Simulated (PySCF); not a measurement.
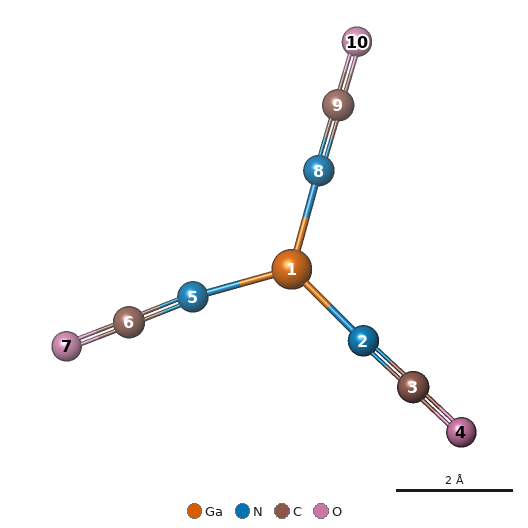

Orthographic view. Atoms fade into the background with distance from the viewer. The geometry was computed by an optimisation with PBE0-D3(BJ)/def2-SVP. No frequency run is at hand to confirm it as a minimum.

List the bonded neighbours of every atom.

Ga1: N2, N5, N8
N2: Ga1, C3
C3: N2, O4
O4: C3
N5: Ga1, C6
C6: N5, O7
O7: C6
N8: Ga1, C9
C9: N8, O10
O10: C9

The PBE0-D3(BJ)/def2-SVP geometry optimisation behind this (10 atoms in its input) took 2.3 min (wall time) on one thread of Arm Neoverse V2, with a peak memory of 0.61 GiB. The host was shared with other jobs, which can slow a run.
